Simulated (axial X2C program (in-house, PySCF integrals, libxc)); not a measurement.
# PdSi: EOM-EE-CCSD levels

Aim: EOM-EE-CCSD levels of PdSi, with spin–orbit coupling in the Hamiltonian from the start.

Method: two-component X2C with atomic mean-field terms, Pd dyall-acv3z, Si dyall-av3z; program: an in-house X2C program for linear molecules on PySCF integrals.

All values are calculated.

## Step 1: Input

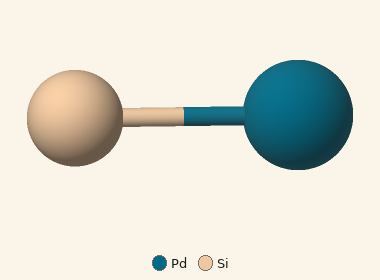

The two atoms at 2.360 Å (palladium blue, silicon light orange).

Contents of task.json:

```json
{"zs": [46, 14], "q": 0, "bas": ["dyall-acv3z", "dyall-av3z"], "r0": 2.36, "eom": "ee", "thr": -2.0, "nmax": 88}
```

Keys: zs atomic numbers; q charge; bas basis sets; r0 starting distance in Å; eom kind of EOM run; thr threshold in hartree for freezing inner shells (an s shell follows its p shell); nmax most natural virtual spinors.

The run is started by

```
> python soeom.py task.json out
```

Nuclei are Gaussian, cores are contracted, and the Gaunt term is on.

## Step 2: EOM-EE-CCSD at 2.104 Å

Reference: the closed shell PdSi; 14 electrons correlated, 88 virtual spinors; roots sought by Ω: 0: 5, 1: 4, 2: 3, 3: 1.

Output:

```text
two-component X2C + atomic mean field  HF
basis functions 221  fitting functions 1082  grid points 5081
iter        total energy     max residual
   1      -5330.118401405     4.74e-01
   2      -5330.149291564     9.39e-03
   3      -5330.150532409     8.72e-02
   4      -5330.153917857     2.22e-02
   5      -5330.154240797     1.10e-03
   6      -5330.154335754     3.17e-03
   7      -5330.154346919     1.23e-03
   8      -5330.154354157     6.92e-04
   9      -5330.154364075     2.29e-03
  10      -5330.154386260     4.04e-03
  11      -5330.154417849     4.61e-03
  12      -5330.154444739     2.83e-03
  13      -5330.154457737     4.64e-04
  14      -5330.154461304     5.58e-04
  15      -5330.154461969     4.00e-04
  16      -5330.154462232     8.10e-05
  17      -5330.154462251     5.20e-06
  18      -5330.154462253     9.57e-06
  19      -5330.154462254     4.04e-06
  20      -5330.154462254     7.83e-07
converged
one-electron -7678.60488831  Coulomb 2352.27160527  exact exchange -163.13733540  xc functional 0.00000000  nuclear repulsion 161.97249232  atomic mean-field constant -2.65633613
correlated 14  virtual 310  natural virtual 88  E(MP2) -0.549987367  MP2 remainder -0.092746663
iter   CCSD correlation   residual
   1     -0.390001983   3.17e-01
   2     -0.415304956   2.12e-01
   3     -0.422473242   6.36e-02
   4     -0.423911985   3.65e-02
   5     -0.424484783   1.83e-02
   6     -0.424884418   1.05e-02
   7     -0.424901520   7.29e-03
   8     -0.424872667   6.17e-03
   9     -0.425111050   5.37e-03
  10     -0.425035923   4.05e-03
  11     -0.425155780   2.51e-03
  12     -0.425177700   1.33e-03
  13     -0.425164920   7.82e-04
  14     -0.425158995   4.73e-04
  15     -0.425154352   2.55e-04
  16     -0.425150199   1.37e-04
  17     -0.425149432   8.34e-05
  18     -0.425149646   5.08e-05
  19     -0.425149286   3.57e-05
  20     -0.425149422   2.80e-05
  21     -0.425149312   2.31e-05
  22     -0.425149086   2.00e-05
  23     -0.425149013   1.64e-05
  24     -0.425148773   1.35e-05
  25     -0.425148589   1.04e-05
  26     -0.425148534   6.96e-06
  27     -0.425148420   4.43e-06
  28     -0.425148437   2.57e-06
(T) -0.023582719  T1 0.0839  D1 0.1963  max T2 0.043
EOM-EE-CCSD roots
2*Omega      energy/Eh   energy/eV  one-particle weight
    0       0.01849269      0.5032      0.949
    0       0.01887453      0.5136      0.948
    0       0.09576038      2.6058      0.942
    0       0.10318184      2.8077      0.908
    0       0.10535559      2.8669      0.900
    2       0.01931522      0.5256      0.949
    2       0.04098450      1.1152      0.937
    2       0.09565125      2.6028      0.933
    2       0.09726382      2.6467      0.903
    4       0.02036528      0.5542      0.949
    4       0.09253905      2.5181      0.900
    4       0.10490183      2.8545      0.897  not converged
    6       0.09548813      2.5984      0.895
```

T1 in the output is the amplitude norm over the root of the electron number; divide by √2 for the Lee–Taylor value.

```
 Ω  excitation (eV)                             hole                         particle  singles weight
0⁻            0.503   63% Si pσ, 20% Pd sσ, 9% Pd dσ  66% Si pπ, 14% Pd pπ, 12% Pd dπ            0.95
0⁺            0.514   64% Si pσ, 20% Pd sσ, 9% Pd dσ  66% Si pπ, 15% Pd pπ, 12% Pd dπ            0.95
 1            0.526   63% Si pσ, 20% Pd sσ, 9% Pd dσ  66% Si pπ, 14% Pd pπ, 12% Pd dπ            0.95
 2            0.554   63% Si pσ, 20% Pd sσ, 9% Pd dσ  68% Si pπ, 14% Pd pπ, 13% Pd dπ            0.95
 1            1.115  60% Si pσ, 21% Pd sσ, 12% Pd dσ  68% Si pπ, 14% Pd dπ, 13% Pd pπ            0.94
 2            2.518                        99% Pd dδ  58% Si pπ, 22% Pd pπ, 13% Pd dπ            0.90
 3            2.598                        99% Pd dδ  59% Si pπ, 21% Pd pπ, 13% Pd dπ            0.90
 1            2.603  55% Si pσ, 22% Pd sσ, 15% Pd dσ  36% Pd pσ, 34% Pd sσ, 10% Si pσ            0.93
0⁻            2.606  55% Si pσ, 22% Pd sσ, 15% Pd dσ  36% Pd pσ, 34% Pd sσ, 10% Si pσ            0.94
 1            2.647                        99% Pd dδ  62% Si pπ, 21% Pd pπ, 14% Pd dπ            0.90
0⁻            2.808             86% Pd dδ, 11% Pd dπ  61% Si pπ, 22% Pd pπ, 14% Pd dπ            0.91
0⁺            2.867                        97% Pd dδ  61% Si pπ, 22% Pd pπ, 14% Pd dπ            0.90
```

It took 75 s on 1 thread of Arm Neoverse V1, shared host; peak memory 0.85 GiB.

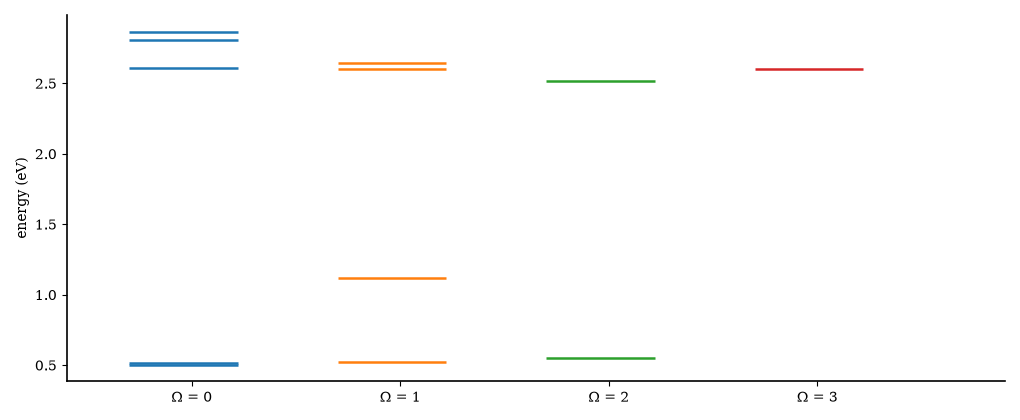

The roots by Ω, from the closed-shell reference.

## Step 3: Summary of results

| quantity | value |
| --- | --- |
| lowest root at 2.104 Å | Ω = 0⁻, 0.503 eV |
| next root | Ω = 0⁺, about 80 cm⁻¹ higher |
| T1 of the reference | 0.059 |

The lowest root lies 0.50 eV above the closed-shell reference. Errors of 0.1 to 0.3 eV are usual at this size, and roots led by higher excitations are left out, so the list is incomplete, and low states of that kind can be missing. The reference has multireference character, which lowers the reliability.
